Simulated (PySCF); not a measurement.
**C₄H₁₄Si₄: density, localisation and related maps**

Input file:

```
{"job": {"kind": "nmr", "xc": "PBE0", "basis": "pcSseg-1"}, "charge": 0, "multiplicity": 1}
C      3.244725     0.461505    -1.573972
C      2.267416    -0.054555    -0.634864
C      1.445243    -0.487370     0.156120
Si     0.119053    -1.065751     1.277316
C     -0.320757    -2.859662     0.928064
Si    -1.667994     0.380963     0.803319
Si    -0.985952     2.579934     1.236995
Si    -2.105808     0.181786    -1.490646
H      3.797482    -0.357803    -2.060659
H      3.976621     1.107992    -1.065046
H      2.757385     1.056668    -2.362059
H      0.568998    -0.905947     2.695765
H     -1.144097    -3.190766     1.579215
H      0.548557    -3.511615     1.105138
H     -0.636057    -2.978925    -0.119535
H     -2.897130     0.047062     1.596138
H     -2.057729     3.559742     0.875399
H      0.228164     2.877884     0.416605
H     -0.645682     2.757628     2.683062
H     -2.475935    -1.225309    -1.843260
H     -0.876305     0.555598    -2.255156
H     -3.223180     1.083933    -1.911189
```

Command:

```sh
OMP_NUM_THREADS=1 python probes_run.py task.json out
```

Geometry: PBE0-D3(BJ)/def2-SVP.

Level of theory: PBE0/pcSseg-1, SCF density, gas phase, non-relativistic in PySCF 2.14.0.

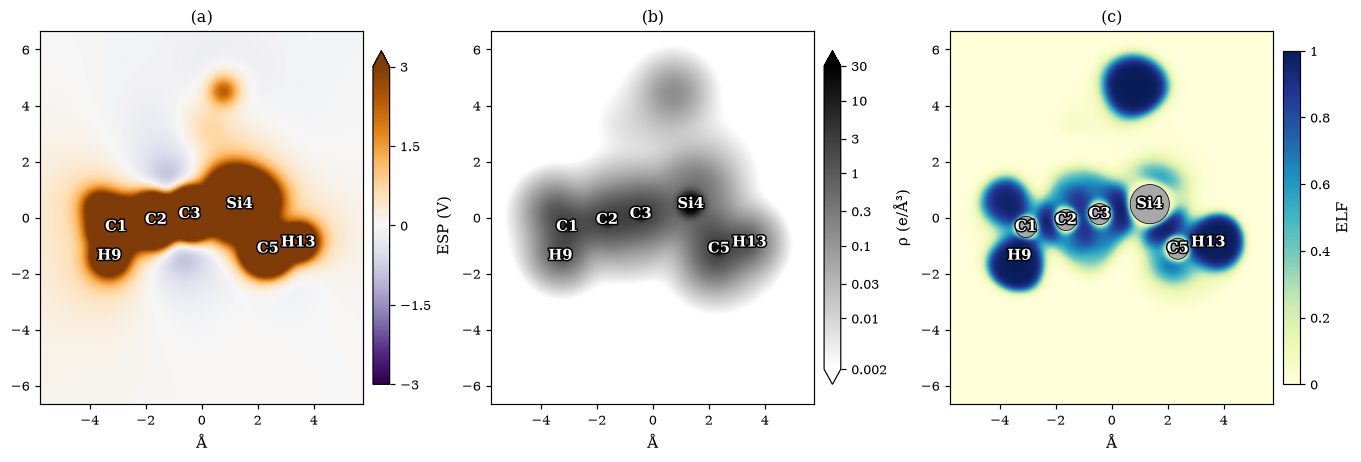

Figure 1. (a) molecular electrostatic potential; (b) total electron density; (c) ELF on the plane of atoms C3, Si4 and C5. Grey discs cover the atomic cores in the ELF map.

Read the bonding off the picture.

Answer. The section cuts through C, Si and H sites. C–C (1.22 Å): ρ is about 2.7 e/Å³ halfway; the ELF peaks at about 0.85 between the atoms: a short, multiple covalent bond. C–Si (1.83 Å): ρ is about 0.94 e/Å³ halfway; the ELF peaks at about 0.95 between the atoms: a covalent bond. C–H (1.10 Å): ρ at the midpoint is about 1.9 e/Å³; the ELF climbs to about 1 towards the hydrogen, as it does in any bond to H; a covalent bond by its length. C–Si (1.88 Å): ρ is about 0.94 e/Å³ halfway; the ELF peaks at about 0.95 between the atoms (localised, covalent bonding). In this plane, outside the dense part of the molecule, the potential is most negative (−0.9 V) near C3.

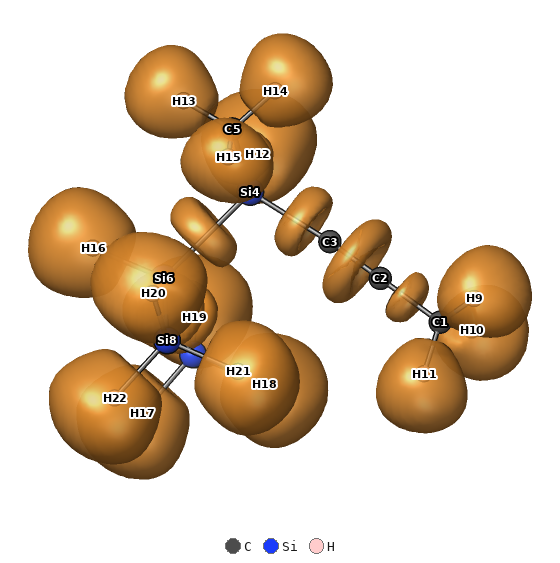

Figure 2. Isosurface of the ELF at 0.8 (orange), seen at a tilt. Only the valence region is drawn (cores and ρ < 0.01 e/Å³ removed).

Identify the bonds, lone pairs and shells in this picture.

Answer. At this value the surface marks out two regions between bonded C–C atoms (shared pairs), two regions between bonded C–Si atoms (shared pairs), three regions between bonded Si–Si atoms (shared pairs) and 14 regions around hydrogen nuclei.

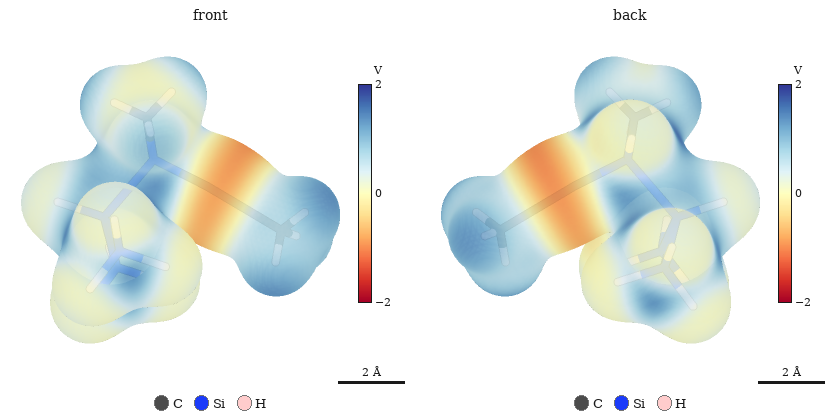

Figure 3. The electrostatic potential painted on the density surface at 0.004 e/bohr³, seen from the front and from behind; red is negative and blue positive.

Describe the electrostatic potential map.

Answer. The most negative region (about −1.0 V, or −23 kcal/mol for a unit charge) lies over C2 and C3, the most positive (about +1.5 V, or +35 kcal/mol for a unit charge) over Si4, Si7 and Si8.

What dipole moment does the calculation give?

Answer. Its dipole moment is 1.52 D.

Cost: the PBE0/pcSseg-1 NMR shielding run behind this (22 atoms in its input) took 2 min on one thread of Arm Neoverse N1, with a peak memory of 1.1 GiB. The host was shared with other jobs.
